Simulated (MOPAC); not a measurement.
# Ts check calculation of C₃H₆Cl₃InO (part 1 of 4)

C₃H₆Cl₃InO (In(OCMe2)Cl3), computed with PM6-D3, closed shell, dispersion D3 (MOPAC 23.2.5).

The geometry was optimised with PM6-D3.

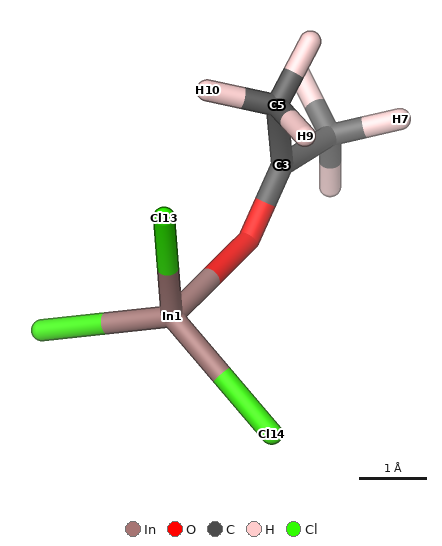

The input geometry (stick view, seen at a tilt; atoms are numbered from 1 in the order of the input). Sticks mark near contacts. Bond lengths as drawn: Cl–In 2.34 to 2.36 Å, C–C 1.48 to 1.49 Å, C–H 1.10 to 1.11 Å, C–O 1.24 Å and In–O 2.21 Å.

Input (c3h6cl3ino.mop):
```
PM6-D3 FORCETS AUX(PRECISION=6) THREADS=1


In -0.000114 1 0.000740 1 0.001899 1
O 2.213986 1 -0.000724 1 0.006848 1
C 3.053340 1 0.913436 1 -0.002005 1
C 4.485536 1 0.516106 1 0.003992 1
C 2.697173 1 2.346802 1 -0.019049 1
H 5.015716 1 0.877424 1 -0.893782 1
H 5.023356 1 0.924077 1 0.876640 1
H 4.614122 1 -0.582946 1 0.031579 1
H 2.063517 1 2.632313 1 0.846725 1
H 2.077972 1 2.614363 1 -0.900905 1
H 3.558572 1 3.029873 1 -0.019118 1
Cl -0.288624 1 -1.146033 1 -2.021966 1
Cl -0.502750 1 2.304633 1 -0.047071 1
Cl -0.295745 1 -1.060444 1 2.071041 1
```

Hardware: 1 thread of Arm Neoverse N1, 98 GiB of memory available, shared host.

Launched with:
```bash
mopac c3h6cl3ino.mop
```

What the program printed:
```
MOPAC v23.2.5
PM6-D3 CALCULATION RESULTS

 *  PM6-D3     - CORRECT DISPERSION USING D3 METHOD
 *  FORCETS    - VERIFY THAT TRANSITION STATE IS GENUINE
 *  THREADS=1  - MULTI-THREADING NOT USED
 *  AUX        - OUTPUT AUXILIARY INFORMATION
PM6-D3 FORCETS AUX(PRECISION=6) THREADS=1

   ATOM   CHEMICAL          X               Y               Z
  NUMBER   SYMBOL      (ANGSTROMS)     (ANGSTROMS)     (ANGSTROMS)

     1      In         -0.00011400  *   0.00074000  *   0.00189900  *
     2       O          2.21398600  *  -0.00072400  *   0.00684800  *
     3       C          3.05334000  *   0.91343600  *  -0.00200500  *
     4       C          4.48553600  *   0.51610600  *   0.00399200  *
     5       C          2.69717300  *   2.34680200  *  -0.01904900  *
     6       H          5.01571600  *   0.87742400  *  -0.89378200  *
     7       H          5.02335600  *   0.92407700  *   0.87664000  *
     8       H          4.61412200  *  -0.58294600  *   0.03157900  *
     9       H          2.06351700  *   2.63231300  *   0.84672500  *
    10       H          2.07797200  *   2.61436300  *  -0.90090500  *
    11       H          3.55857200  *   3.02987300  *  -0.01911800  *
    12      Cl         -0.28862400  *  -1.14603300  *  -2.02196600  *
    13      Cl         -0.50275000  *   2.30463300  *  -0.04707100  *
    14      Cl         -0.29574500  *  -1.06044400  *   2.07104100  *

          CARTESIAN COORDINATES

    NO.       ATOM           X           Y           Z

     1        In         -0.0001      0.0007      0.0019
     2         O          2.2140     -0.0007      0.0068
     3         C          3.0533      0.9134     -0.0020
     4         C          4.4855      0.5161      0.0040
     5         C          2.6972      2.3468     -0.0190
     6         H          5.0157      0.8774     -0.8938
     7         H          5.0234      0.9241      0.8766
     8         H          4.6141     -0.5829      0.0316
     9         H          2.0635      2.6323      0.8467
    10         H          2.0780      2.6144     -0.9009
    11         H          3.5586      3.0299     -0.0191
    12        Cl         -0.2886     -1.1460     -2.0220
    13        Cl         -0.5028      2.3046     -0.0471
    14        Cl         -0.2957     -1.0604      2.0710

           Empirical Formula: C3 H6 O In Cl3  =    14 atoms

      MOLECULAR POINT GROUP   :   Cs

      RHF CALCULATION, NO. OF DOUBLY OCCUPIED LEVELS = 24

          HEAT OF FORMATION =    -166.033077 KCALS/MOLE
 DIPOLE           X         Y         Z       TOTAL
 POINT-CHG.     8.077     3.428    -0.029     8.775
 HYBRID         0.041    -0.041    -0.001     0.058
 SUM            8.119     3.387    -0.031     8.797

          GRADIENT NORM =   0.16742

          TIME FOR SCF CALCULATION =    0.02

          TIME FOR DERIVATIVES     =    0.01

          ORIENTATION OF MOLECULE IN FORCE CALCULATION

    NO.       ATOM         X         Y         Z

     1         In      -0.0001    0.0007    0.0019
     2          O       2.2140   -0.0007    0.0068
     3          C       3.0533    0.9134   -0.0020
     4          C       4.4855    0.5161    0.0040
     5          C       2.6972    2.3468   -0.0190
     6          H       5.0157    0.8774   -0.8938
     7          H       5.0234    0.9241    0.8766
     8          H       4.6141   -0.5829    0.0316
     9          H       2.0635    2.6323    0.8467
    10          H       2.0780    2.6144   -0.9009
    11          H       3.5586    3.0299   -0.0191
    12         Cl      -0.2886   -1.1460   -2.0220
    13         Cl      -0.5028    2.3046   -0.0471
    14         Cl      -0.2957   -1.0604    2.0710

    FIRST DERIVATIVES WILL BE USED IN THE CALCULATION OF SECOND DERIVATIVES

          ESTIMATED TIME TO COMPLETE CALCULATION =        2.30 SECONDS
 STEP:   1 TIME =     0.03 SECS, INTEGRAL =      0.03 TIME LEFT: 172799.94
 STEP:   2 TIME =     0.03 SECS, INTEGRAL =      0.06 TIME LEFT: 172799.91
 STEP:   3 TIME =     0.03 SECS, INTEGRAL =      0.09 TIME LEFT: 172799.88
 STEP:   4 TIME =     0.03 SECS, INTEGRAL =      0.12 TIME LEFT: 172799.85
 STEP:   5 TIME =     0.03 SECS, INTEGRAL =      0.15 TIME LEFT: 172799.82
 STEP:   6 TIME =     0.03 SECS, INTEGRAL =      0.18 TIME LEFT: 172799.79
 STEP:   7 TIME =     0.03 SECS, INTEGRAL =      0.21 TIME LEFT: 172799.76
 STEP:   8 TIME =     0.03 SECS, INTEGRAL =      0.24 TIME LEFT: 172799.73
 STEP:   9 TIME =     0.03 SECS, INTEGRAL =      0.27 TIME LEFT: 172799.70
 STEP:  10 TIME =     0.03 SECS, INTEGRAL =      0.30 TIME LEFT: 172799.67
 STEP:  11 TIME =     0.03 SECS, INTEGRAL =      0.34 TIME LEFT: 172799.64
 STEP:  12 TIME =     0.03 SECS, INTEGRAL =      0.37 TIME LEFT: 172799.61
 STEP:  13 TIME =     0.03 SECS, INTEGRAL =      0.40 TIME LEFT: 172799.57
 STEP:  14 TIME =     0.03 SECS, INTEGRAL =      0.43 TIME LEFT: 172799.55
 STEP:  15 TIME =     0.03 SECS, INTEGRAL =      0.46 TIME LEFT: 172799.52
 STEP:  16 TIME =     0.03 SECS, INTEGRAL =      0.49 TIME LEFT: 172799.48
 STEP:  17 TIME =     0.03 SECS, INTEGRAL =      0.52 TIME LEFT: 172799.45
 STEP:  18 TIME =     0.02 SECS, INTEGRAL =      0.54 TIME LEFT: 172799.43
 STEP:  19 TIME =     0.03 SECS, INTEGRAL =      0.57 TIME LEFT: 172799.40
 STEP:  20 TIME =     0.03 SECS, INTEGRAL =      0.60 TIME LEFT: 172799.37
 STEP:  21 TIME =     0.03 SECS, INTEGRAL =      0.63 TIME LEFT: 172799.34
 STEP:  22 TIME =     0.03 SECS, INTEGRAL =      0.66 TIME LEFT: 172799.32
 STEP:  23 TIME =     0.03 SECS, INTEGRAL =      0.68 TIME LEFT: 172799.29
 STEP:  24 TIME =     0.03 SECS, INTEGRAL =      0.71 TIME LEFT: 172799.26
 STEP:  25 TIME =     0.03 SECS, INTEGRAL =      0.74 TIME LEFT: 172799.23
 STEP:  26 TIME =     0.03 SECS, INTEGRAL =      0.77 TIME LEFT: 172799.20
 STEP:  27 TIME =     0.03 SECS, INTEGRAL =      0.80 TIME LEFT: 172799.18
 STEP:  28 TIME =     0.03 SECS, INTEGRAL =      0.82 TIME LEFT: 172799.15
 STEP:  29 TIME =     0.03 SECS, INTEGRAL =      0.85 TIME LEFT: 172799.12
 STEP:  30 TIME =     0.03 SECS, INTEGRAL =      0.88 TIME LEFT: 172799.09
 STEP:  31 TIME =     0.03 SECS, INTEGRAL =      0.91 TIME LEFT: 172799.07
 STEP:  32 TIME =     0.03 SECS, INTEGRAL =      0.93 TIME LEFT: 172799.04
 STEP:  33 TIME =     0.03 SECS, INTEGRAL =      0.96 TIME LEFT: 172799.01
 STEP:  34 TIME =     0.03 SECS, INTEGRAL =      0.99 TIME LEFT: 172798.98
 STEP:  35 TIME =     0.03 SECS, INTEGRAL =      1.02 TIME LEFT: 172798.95
 STEP:  36 TIME =     0.03 SECS, INTEGRAL =      1.05 TIME LEFT: 172798.93
 STEP:  37 TIME =     0.03 SECS, INTEGRAL =      1.07 TIME LEFT: 172798.90
 STEP:  38 TIME =     0.03 SECS, INTEGRAL =      1.10 TIME LEFT: 172798.87
 STEP:  39 TIME =     0.03 SECS, INTEGRAL =      1.13 TIME LEFT: 172798.84
 STEP:  40 TIME =     0.03 SECS, INTEGRAL =      1.16 TIME LEFT: 172798.82
 STEP:  41 TIME =     0.03 SECS, INTEGRAL =      1.18 TIME LEFT: 172798.79
 STEP:  42 TIME =     0.03 SECS, INTEGRAL =      1.21 TIME LEFT: 172798.76

(To convert to Hartree/Bohr^2, multiply by (10^(-21) x N x a0^2)/(4.184 x 627.51) =  0.0642)

           FORCE MATRIX IN MILLIDYNES/ANGSTROM

                 In  1       O  2       C  3       C  4       C  5       H  6
 ------------------------------------------------------------------------------
    In    1   6.425273
     O    2   1.383980  12.001064
     C    3   0.690450   9.388851  16.488917
     C    4   0.194800   1.482614   3.891113  11.588406
     C    5   0.217985   1.266240   4.037374   0.745360  11.586351
     H    6   0.031189   0.069851   0.704466   3.419960   0.051708   4.153208
     H    7   0.030902   0.069649   0.702810   3.422889   0.050803   0.421120
     H    8   0.041239   0.075524   0.716330   3.428135   0.043508   0.409129
     H    9   0.083914   0.115088   0.740273   0.050164   3.343319   0.006677
     H   10   0.083637   0.115164   0.740859   0.050028   3.342687   0.011812
     H   11   0.024984   0.073048   0.691668   0.037142   3.486002   0.020413
    Cl   12   2.842660   0.103865   0.068586   0.030383   0.031361   0.006181
    Cl   13   2.682758   0.131120   0.125573   0.031694   0.121596   0.005769
    Cl   14   2.841464   0.104340   0.069084   0.030404   0.031586   0.004793

                  H  7       H  8       H  9       H 10       H 11      Cl 12
 ------------------------------------------------------------------------------
     H    7   4.155498
     H    8   0.408821   4.158481
     H    9   0.011552   0.007282   4.084972
     H   10   0.006718   0.007087   0.414354   4.084246
     H   11   0.021400   0.005283   0.406942   0.407153   4.212058
    Cl   12   0.004740   0.007702   0.009680   0.012085   0.005425   2.985347
    Cl   13   0.005739   0.005977   0.079014   0.079237   0.010442   0.107288
    Cl   14   0.006122   0.007719   0.012218   0.009740   0.005494   0.088786

                 Cl 13      Cl 14
 ------------------------------
    Cl   13   2.871334
    Cl   14   0.107277   2.984089

          MOLECULAR WEIGHT =  279.26

          ROTATIONAL CONSTANTS IN CM(-1)

          A =    0.02762566   B =    0.01849417   C =    0.01827341

           PRINCIPAL MOMENTS OF INERTIA IN UNITS OF 10**(-40)*GRAM-CM**2

          A =     1013.2882   B =     1513.5990   C =     1531.8845

          HEAT OF FORMATION =    -166.033077 KCALS/MOLE

          ZERO POINT ENERGY      51.058 KCAL/MOL

         NOTE: SYSTEM IS NOT A GROUND STATE, THEREFORE ZERO POINT
         ENERGY IS NOT MEANINGFULL. ZERO POINT ENERGY PRINTED
         DOES NOT INCLUDE THE  4 IMAGINARY FREQUENCIES

                         Atoms used in the FORCETS calculation

             1    In  -0.00011400 +1   0.00074000 +1   0.00189900 +1
             2     O   2.21398600 +1  -0.00072400 +1   0.00684800 +1
             3     C   3.05334000 +1   0.91343600 +1  -0.00200500 +1
             4     C   4.48553600 +1   0.51610600 +1   0.00399200 +1
             5     C   2.69717300 +1   2.34680200 +1  -0.01904900 +1
             6     H   5.01571600 +1   0.87742400 +1  -0.89378200 +1
             7     H   5.02335600 +1   0.92407700 +1   0.87664000 +1
             8     H   4.61412200 +1  -0.58294600 +1   0.03157900 +1
             9     H   2.06351700 +1   2.63231300 +1   0.84672500 +1
            10     H   2.07797200 +1   2.61436300 +1  -0.90090500 +1
            11     H   3.55857200 +1   3.02987300 +1  -0.01911800 +1
            12    Cl  -0.28862400 +1  -1.14603300 +1  -2.02196600 +1
            13    Cl  -0.50275000 +1   2.30463300 +1  -0.04707100 +1
            14    Cl  -0.29574500 +1  -1.06044400 +1   2.07104100 +1

           NORMAL COORDINATE ANALYSIS (Total motion = 1 Angstrom)

   Root No.       1         2         3         4         5         6         7         8

                 1 A"      2 A"      3 ????    4 ????    5 ????    6 ????    7 ????    8 ????

                 -29.2      -5.1      -1.4      -0.3       1.4       5.1       6.5      29.1

           1    0.0003    0.0075    0.0631    0.0064    0.0583    0.0000    0.0022    0.0003
           2   -0.0000    0.0001   -0.0163    0.0745    0.0035    0.0008    0.0101   -0.0002
           3   -0.0082    0.0049   -0.0517   -0.0125    0.0699    0.0253    0.0022   -0.0141
           4    0.0004    0.0073    0.0631    0.0063    0.0584    0.0001    0.0022    0.0003
           5   -0.0004   -0.0018   -0.0051    0.0708    0.0187    0.0053   -0.0429    0.0007
           6   -0.0317    0.0558   -0.0478   -0.0086    0.0376   -0.0129   -0.0023    0.0187
           7    0.0002    0.0084    0.0584    0.0079    0.0519   -0.0019    0.0239    0.0000
           8    0.0003   -0.0025   -0.0007    0.0694    0.0243    0.0073   -0.0628    0.0011
           9    0.0241    0.0768   -0.0364   -0.0058    0.0079    0.0066   -0.0039    0.0357
          10    0.0003    0.0079    0.0605    0.0072    0.0548   -0.0010    0.0145   -0.0000
          11   -0.0000   -0.0039    0.0066    0.0670    0.0343    0.0100   -0.0967    0.0023
          12   -0.0185    0.1069   -0.0401   -0.0043   -0.0032   -0.0394   -0.0065    0.1244
          13   -0.0000    0.0100    0.0511    0.0103    0.0418   -0.0051    0.0578   -0.0003
          14    0.0015   -0.0022   -0.0024    0.0701    0.0215    0.0073   -0.0544    0.0002
          15    0.1260    0.0723   -0.0195   -0.0038   -0.0161    0.0725   -0.0033   -0.0285
          16   -0.0102    0.0232    0.0595    0.0093    0.0422   -0.0217    0.0218    0.0421
          17    0.0598   -0.0152    0.0209    0.0680    0.0252    0.0445   -0.1081   -0.0462
          18   -0.0007    0.1112   -0.0349   -0.0026   -0.0142   -0.0378   -0.0068    0.1297
          19    0.0104   -0.0062    0.0575    0.0065    0.0617    0.0176    0.0253   -0.0413
          20   -0.0582    0.0059   -0.0019    0.0642    0.0505   -0.0214   -0.1103    0.0501
          21    0.0023    0.1108   -0.0343   -0.0025   -0.0150   -0.0363   -0.0067    0.1276
          22    0.0006    0.0062    0.0661    0.0052    0.0627    0.0018   -0.0113   -0.0006
          23   -0.0019   -0.0037    0.0069    0.0667    0.0356    0.0092   -0.0997    0.0039
          24   -0.0932    0.1214   -0.0541   -0.0064    0.0114   -0.0835   -0.0079    0.1897
          25   -0.0325   -0.0091    0.0480    0.0094    0.0527    0.0117    0.0664    0.0037
          26   -0.0664   -0.0038   -0.0163    0.0696    0.0348   -0.0296   -0.0393    0.0378
          27    0.1243    0.0589   -0.0172   -0.0043   -0.0125    0.0971   -0.0019   -0.0375
          28    0.0327    0.0299    0.0514    0.0122    0.0269   -0.0234    0.0621   -0.0045
          29    0.0698    0.0005    0.0053    0.0727   -0.0009    0.0424   -0.0399   -0.0383
          30    0.1235    0.0591   -0.0174   -0.0043   -0.0124    0.0960   -0.0019   -0.0368
          31   -0.0004    0.0106    0.0476    0.0115    0.0371   -0.0065    0.0738   -0.0005
          32    0.0019   -0.0029    0.0021    0.0686    0.0274    0.0090   -0.0746    0.0004
          33    0.2106    0.0933   -0.0095   -0.0012   -0.0429    0.0833   -0.0053   -0.0608
          34   -0.0243    0.0544    0.0738    0.0084    0.0356   -0.0265   -0.0300   -0.0654
          35   -0.0174    0.0088    0.0064    0.0788   -0.0360    0.0974    0.0186    0.0040
          36    0.0057   -0.0068   -0.0661   -0.0152    0.0955   -0.0257    0.0020   -0.0066
          37    0.0010    0.0105    0.0514    0.0101    0.0416   -0.0056    0.0569   -0.0006
          38   -0.0000    0.0007   -0.0183    0.0754   -0.0009    0.0021    0.0220   -0.0001
          39   -0.0161    0.0024   -0.0255   -0.0090    0.0344    0.1407    0.0049   -0.0011
          40    0.0251   -0.0421    0.0635    0.0004    0.0965    0.0319   -0.0188    0.0667
          41    0.0179   -0.0084   -0.0423    0.0709    0.0398   -0.0990    0.0156   -0.0042
          42    0.0051   -0.0065   -0.0649   -0.0152    0.0939   -0.0214    0.0021   -0.0062

   Root No.       9        10        11        12        13        14        15        16

                 1 A'      2 A'      3 A"      4 A"      3 A'      5 A"      4 A'      5 A'

                  61.8      84.2      84.5     103.3     107.7     139.2     170.3     258.0
```

Cost: the MOPAC run behind this (14 atoms in its input) took 1.6 s (wall time) on one thread of Arm Neoverse N1. The machine was shared with other jobs, which can slow a run.
